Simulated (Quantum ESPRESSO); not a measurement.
## Carriers in LaP (invented, zincblende type)

Wanted: the gap, valleys, effective masses and constant-relaxation-time transport of LaP (invented, zincblende type).

Method: DFT PBE, scalar-relativistic, plane waves, SSSP efficiency pseudopotentials, in Quantum ESPRESSO 7.5.

## 1. Starting point

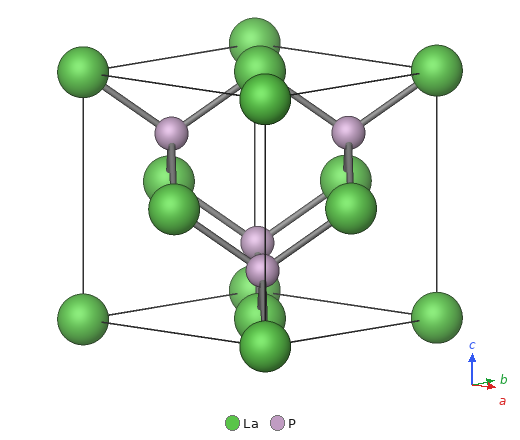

Start, viewed from a free direction; lanthanum green, phosphorus pink. This picture shows the conventional cell, with its axes. Bonds to atoms that aren't drawn are left out. Some periodic images of atoms are drawn too.

## 2. A first look on a coarse mesh

A cheap first run: it tells metal from semiconductor and sets the mesh and the occupations of what follows.

Input file probe.in:

```
&control
   calculation = 'scf'
   prefix = 'x'
   outdir = './tmp'
   pseudo_dir = './pseudo'
   tprnfor = .true.
   tstress = .true.
   verbosity = 'high'
/
&system
   ibrav = 0
   nat = 2
   ntyp = 2
   ecutwfc = 45.0
   ecutrho = 360.0
   occupations = 'smearing'
   smearing = 'gaussian'
   degauss = 0.01
/
&electrons
   conv_thr = 1.0d-07
   mixing_beta = 0.7
   electron_maxstep = 100
/
ATOMIC_SPECIES
 La    138.9055  La.upf
 P      30.9738  P.upf
CELL_PARAMETERS angstrom
     0.000000000    3.660400000    3.660400000
     3.660400000    0.000000000    3.660400000
     3.660400000    3.660400000    0.000000000
ATOMIC_POSITIONS crystal
 La     0.000000000   0.000000000   0.000000000
 P      0.250000000   0.250000000   0.250000000
K_POINTS automatic
 4 4 4 0 0 0
```

Run with:

```
$ OMP_NUM_THREADS=1 mpirun -n 4 pw.x -nk 4 -in probe.in > probe.out
```

What it wrote:

```text
Program PWSCF v.7.5

     This program is part of the open-source Quantum ESPRESSO suite
     for quantum simulation of materials; please cite
         "P. Giannozzi et al., J. Phys.:Condens. Matter 21 395502 (2009);
         "P. Giannozzi et al., J. Phys.:Condens. Matter 29 465901 (2017);
         "P. Giannozzi et al., J. Chem. Phys. 152 154105 (2020);
     in publications or presentations arising from this work. More details at

     file La.upf: wavefunction(s)  6S 0P 5D 0D 4F 0F renormalized
     Message from routine setup:
     using ibrav=0 with symmetry is DISCOURAGED, use correct ibrav instead

     G-vector sticks info
     --------------------
     sticks:   dense  smooth     PW     G-vecs:    dense   smooth      PW
     Sum        2383    1189    349                76393    26933    4279

     Using Slab Decomposition

     bravais-lattice index     =            0
     lattice parameter (alat)  =       9.7823  a.u.
     unit-cell volume          =     661.9303 (a.u.)^3
     number of atoms/cell      =            2
     number of atomic types    =            2
     number of electrons       =        16.00
     number of Kohn-Sham states=           12
     kinetic-energy cutoff     =      45.0000  Ry
     charge density cutoff     =     360.0000  Ry
     scf convergence threshold =      1.0E-07
     mixing beta               =       0.7000
     number of iterations used =            8  plain     mixing
     Exchange-correlation= PBE
                           (   1   4   3   4   0   0   0)

     celldm(1)=   9.782332  celldm(2)=   0.000000  celldm(3)=   0.000000
     celldm(4)=   0.000000  celldm(5)=   0.000000  celldm(6)=   0.000000

     crystal axes: (cart. coord. in units of alat)
               a(1) = (   0.000000   0.707107   0.707107 )
               a(2) = (   0.707107   0.000000   0.707107 )
               a(3) = (   0.707107   0.707107   0.000000 )

     reciprocal axes: (cart. coord. in units 2 pi/alat)
               b(1) = ( -0.707107  0.707107  0.707107 )
               b(2) = (  0.707107 -0.707107  0.707107 )
               b(3) = (  0.707107  0.707107 -0.707107 )

     PseudoPot. # 1 for La read from file:
     ./pseudo/La.upf
     Pseudo is Projector augmented-wave + core cor, Zval = 11.0
     Shape of augmentation charge: BESSEL
     Using radial grid of 1101 points,  8 beta functions with:
                l(1) =   0
                l(2) =   0
                l(3) =   1
                l(4) =   1
                l(5) =   2
                l(6) =   2
                l(7) =   3
                l(8) =   3
     Q(r) pseudized with 0 coefficients

     PseudoPot. # 2 for P  read from file:
     ./pseudo/P.upf
     Pseudo is Ultrasoft + core correction, Zval =  5.0
     Using radial grid of 1147 points,  6 beta functions with:
                l(1) =   0
                l(2) =   0
                l(3) =   1
                l(4) =   1
                l(5) =   2
                l(6) =   2
     Q(r) pseudized with 0 coefficients

     atomic species   valence    mass     pseudopotential
     La               11.00   138.90550     La( 1.00)
     P                 5.00    30.97380     P ( 1.00)

     24 Sym. Ops. (no inversion) found

                                    s                        frac. trans.

      isym =  1     identity

 cryst.   s( 1) = (     1          0          0      )
                  (     0          1          0      )
                  (     0          0          1      )

 cart.    s( 1) = (  1.0000000 -0.0000000  0.0000000 )
                  ( -0.0000000  1.0000000  0.0000000 )
                  ( -0.0000000  0.0000000  1.0000000 )

      isym =  2     180 deg rotation - cart. axis [0,0,1]

 cryst.   s( 2) = (     0          1         -1      )
                  (     1          0         -1      )
                  (     0          0         -1      )

 cart.    s( 2) = ( -1.0000000  0.0000000  0.0000000 )
                  (  0.0000000 -1.0000000  0.0000000 )
                  (  0.0000000 -0.0000000  1.0000000 )

      isym =  3     180 deg rotation - cart. axis [0,1,0]

 cryst.   s( 3) = (     0         -1          1      )
                  (     0         -1          0      )
                  (     1         -1          0      )

 cart.    s( 3) = ( -1.0000000 -0.0000000 -0.0000000 )
                  (  0.0000000  1.0000000 -0.0000000 )
                  (  0.0000000  0.0000000 -1.0000000 )

      isym =  4     180 deg rotation - cart. axis [1,0,0]

 cryst.   s( 4) = (    -1          0          0      )
                  (    -1          0          1      )
                  (    -1          1          0      )

 cart.    s( 4) = (  1.0000000  0.0000000 -0.0000000 )
                  ( -0.0000000 -1.0000000 -0.0000000 )
                  ( -0.0000000 -0.0000000 -1.0000000 )

      isym =  5     120 deg rotation - cart. axis [-1,-1,-1]

 cryst.   s( 5) = (     0          0          1      )
[...]
cart.    s( 5) = (  0.0000000  1.0000000 -0.0000000 )
[...]
isym =  6     120 deg rotation - cart. axis [-1,1,1]

 cryst.   s( 6) = (     1         -1          0      )
[...]
cart.    s( 6) = ( -0.0000000 -1.0000000 -0.0000000 )
[...]
isym =  7     120 deg rotation - cart. axis [1,1,-1]

 cryst.   s( 7) = (    -1          1          0      )
[...]
cart.    s( 7) = ( -0.0000000  1.0000000  0.0000000 )
[...]
isym =  8     120 deg rotation - cart. axis [1,-1,1]

 cryst.   s( 8) = (     0          0         -1      )
[...]
cart.    s( 8) = (  0.0000000 -1.0000000  0.0000000 )
[...]
isym =  9     120 deg rotation - cart. axis [1,1,1]

 cryst.   s( 9) = (     0          1          0      )
[...]
cart.    s( 9) = ( -0.0000000  0.0000000  1.0000000 )
[...]
isym = 10     120 deg rotation - cart. axis [-1,1,-1]

 cryst.   s(10) = (    -1          0          1      )
[...]
cart.    s(10) = (  0.0000000 -0.0000000  1.0000000 )
[...]
isym = 11     120 deg rotation - cart. axis [1,-1,-1]

 cryst.   s(11) = (     1          0         -1      )
[...]
cart.    s(11) = (  0.0000000  0.0000000 -1.0000000 )
[...]
isym = 12     120 deg rotation - cart. axis [-1,-1,1]

 cryst.   s(12) = (     0         -1          0      )
[...]
cart.    s(12) = ( -0.0000000 -0.0000000 -1.0000000 )
[...]
256 MiB given to the printing process from OS
            78 MiB allocation reported by mallinfo(arena+hblkhd)
------------------
     ethr =  1.87E-08,  avg # of iterations =  4.1

     negative rho (up, down):  1.177E-04 0.000E+00

     End of self-consistent calculation

          k = 0.0000 0.0000 0.0000 (  3383 PWs)   bands (ev):

   -29.5358 -13.0936 -13.0936 -13.0936  -4.5913   2.5675   2.5675   2.5675
     4.6729   5.2052   5.2052   5.2053

     occupation numbers
     1.0000   1.0000   1.0000   1.0000   1.0000   1.0000   1.0000   1.0000
     0.0000   0.0000   0.0000   0.0000

          k = 0.1768 0.1768-0.1768 (  3377 PWs)   bands (ev):

   -29.5345 -13.1322 -13.0986 -13.0986  -4.4625   2.3316   2.7017   2.7017
     5.0321   5.1900   5.1996   5.2008

     occupation numbers
     1.0000   1.0000   1.0000   1.0000   1.0000   1.0000   1.0000   1.0000
     0.0000   0.0000   0.0000   0.0000

          k =-0.3536-0.3536 0.3536 (  3354 PWs)   bands (ev):

   -29.5332 -13.1700 -13.1037 -13.1037  -4.3397   2.3888   2.8169   2.8169
     5.0956   5.1581   5.1704   5.1705

     occupation numbers
     1.0000   1.0000   1.0000   1.0000   1.0000   1.0000   1.0000   1.0000
     0.0000   0.0000   0.0000   0.0000

          k = 0.3536 0.0000 0.0000 (  3359 PWs)   bands (ev):

   -29.5340 -13.1338 -13.1058 -13.1058  -4.4197   2.1462   2.8527   2.8527
     5.0213   5.1441   5.2032   5.2159

     occupation numbers
     1.0000   1.0000   1.0000   1.0000   1.0000   1.0000   1.0000   1.0000
     0.0000   0.0000   0.0000   0.0000

          k =-0.1768-0.5303 0.5303 (  3366 PWs)   bands (ev):

   -29.5327 -13.1616 -13.1208 -13.1108  -4.2970   2.2883   2.8978   3.0182
     4.9956   5.1626   5.1685   5.1993

     occupation numbers
     1.0000   1.0000   1.0000   1.0000   1.0000   1.0000   1.0000   1.0000
     0.0000   0.0000   0.0000   0.0000

          k = 0.0000-0.3536 0.3536 (  3378 PWs)   bands (ev):

   -29.5332 -13.1520 -13.1217 -13.1037  -4.3377   2.4329   2.7070   2.8689
     5.0714   5.1721   5.1752   5.1898

     occupation numbers
     1.0000   1.0000   1.0000   1.0000   1.0000   1.0000   1.0000   1.0000
     0.0000   0.0000   0.0000   0.0000

          k =-0.7071 0.0000 0.0000 (  3378 PWs)   bands (ev):

   -29.5323 -13.1727 -13.1180 -13.1180  -4.2564   2.0260   3.2437   3.2437
     4.8917   5.1544   5.1654   5.2138

     occupation numbers
     1.0000   1.0000   1.0000   1.0000   1.0000   1.0000   1.0000   1.0000
     0.0000   0.0000   0.0000   0.0000

          k =-0.7071 0.3536 0.0000 (  3380 PWs)   bands (ev):

   -29.5323 -13.1598 -13.1311 -13.1182  -4.2563   2.5755   2.5762   3.2566
     4.8635   5.1637   5.1718   5.1987

     occupation numbers
     1.0000   1.0000   1.0000   1.0000   1.0000   1.0000   1.0000   1.0000
     0.0000   0.0000   0.0000   0.0000

     the Fermi energy is     3.9416 ev

!    total energy              =    -472.38267492 Ry
     estimated scf accuracy    <       0.00000008 Ry
     smearing contrib. (-TS)   =      -0.00000000 Ry
     internal energy E=F+TS    =    -472.38267492 Ry

     The total energy is F=E-TS. E is the sum of the following terms:
     one-electron contribution =     -22.81054445 Ry
     hartree contribution      =      16.01489037 Ry
     xc contribution           =     -17.22744937 Ry
     ewald contribution        =     -54.76261433 Ry
     one-center paw contrib.   =    -393.59695714 Ry
      -> PAW hartree energy AE =      33.70991916 Ry
      -> PAW hartree energy PS =     -33.70468910 Ry
      -> PAW xc energy AE      =    -405.21020949 Ry
      -> PAW xc energy PS      =      11.60802229 Ry
      -> total E_H with PAW    =      16.02012043 Ry
      -> total E_XC with PAW   =    -410.82963657 Ry

     convergence has been achieved in  22 iterations

     negative rho (up, down):  1.177E-04 0.000E+00

     Forces acting on atoms (cartesian axes, Ry/au):

     atom    1 type  1   force =     0.00000000    0.00000000    0.00000000
     atom    2 type  2   force =     0.00000000    0.00000000    0.00000000
     The non-local contrib.  to forces
     atom    1 type  1   force =     0.00000000    0.00000000    0.00000000
     atom    2 type  2   force =     0.00000000    0.00000000   -0.00000000
     The ionic contribution  to forces
     atom    1 type  1   force =    -0.00000000   -0.00000000   -0.00000000
     atom    2 type  2   force =    -0.00000000   -0.00000000   -0.00000000
     The local contribution  to forces
     atom    1 type  1   force =     0.00000000    0.00000000    0.00000000
     atom    2 type  2   force =     0.00000000    0.00000000    0.00000000
     The core correction contribution to forces
     atom    1 type  1   force =     0.00000000    0.00000000    0.00000000
     atom    2 type  2   force =    -0.00000000    0.00000000    0.00000000
     The Hubbard contrib.    to forces
     atom    1 type  1   force =     0.00000000    0.00000000    0.00000000
     atom    2 type  2   force =     0.00000000    0.00000000    0.00000000
     The SCF correction term to forces
     atom    1 type  1   force =    -0.00000000    0.00000000   -0.00000000
     atom    2 type  2   force =     0.00000000   -0.00000000   -0.00000000

     Total force =     0.000000     Total SCF correction =     0.000000

     Computing stress (Cartesian axis) and pressure

     negative rho (up, down):  1.177E-04 0.000E+00
          total   stress  (Ry/bohr**3)                   (kbar)     P=      -77.98
  -0.00053012  -0.00000000  -0.00000000          -77.98       -0.00       -0.00
  -0.00000000  -0.00053012  -0.00000000           -0.00      -77.98       -0.00
  -0.00000000  -0.00000000  -0.00053012           -0.00       -0.00      -77.98

     kinetic stress (kbar)   3385.61      0.00     -0.00
                                0.00   3385.61     -0.00
                               -0.00     -0.00   3385.61

     local   stress (kbar)  -2493.94     -0.00     -0.00
                               -0.00  -2493.94     -0.00
                               -0.00     -0.00  -2493.94

     nonloc. stress (kbar)   2968.05      0.00     -0.00
                                0.00   2968.05      0.00
                               -0.00      0.00   2968.05

     hartree stress (kbar)   1186.36     -0.00      0.00
                               -0.00   1186.36      0.00
                                0.00      0.00   1186.36

     exc-cor stress (kbar)    175.77      0.00     -0.00
                                0.00    175.77     -0.00
                               -0.00     -0.00    175.77

     corecor stress (kbar)  -1243.08     -0.00     -0.00
                               -0.00  -1243.08      0.00
                               -0.00      0.00  -1243.08

     ewald   stress (kbar)  -4056.75      0.00      0.00
                                0.00  -4056.75      0.00
                                0.00      0.00  -4056.75

     hubbard stress (kbar)      0.00      0.00      0.00
                                0.00      0.00      0.00
                                0.00      0.00      0.00

     DFT-D   stress (kbar)      0.00      0.00      0.00
[...]
XDM     stress (kbar)      0.00      0.00      0.00
[...]
dft-nl  stress (kbar)      0.00      0.00      0.00
                                0.00      0.00      0.00
                                0.00      0.00      0.00

     TS-vdW  stress (kbar)      0.00      0.00      0.00
                                0.00      0.00      0.00
                                0.00      0.00      0.00

     MDB     stress (kbar)      0.00      0.00      0.00
                                0.00      0.00      0.00
                                0.00      0.00      0.00

     3D-RISM stress (kbar)      0.00      0.00      0.00
                                0.00      0.00      0.00
                                0.00      0.00      0.00

     Writing all to output data dir ./tmp/x.save/ :
     XML data file, charge density, pseudopotentials, collected wavefunctions

   JOB DONE.
```

The job ended after 31 s (4 MPI ranks of AMD EPYC 9R14 (Zen 4), shared host; peak memory 0.25 GiB; 2 min of CPU time).

A gap read on the k-mesh alone can miss the band edges.

This step gave:

- free energy: -6427.0937 eV
- energy per atom: -3213.5469 eV
- volume per atom: 49.04 Å³
- pressure: -7.798 GPa
- gap on the ground-state mesh: 1.416 eV

The cell starts stretched (-7.8 GPa), and the mesh shows a gap of 1.42 eV.

[end of part 1 of 6]

[Launcher and loader lines and one remark on files are left out of these logs.]

[Logs are printed without paths, hosts, clocks, repeated set-up lines and the standing remarks that a program may print on its own settings, such as how far it seeks lower states.]

[Hosts, paths, dates, database ids (printed as entryN), source tags and the programs' standing remarks are cut or masked in the printed files.]
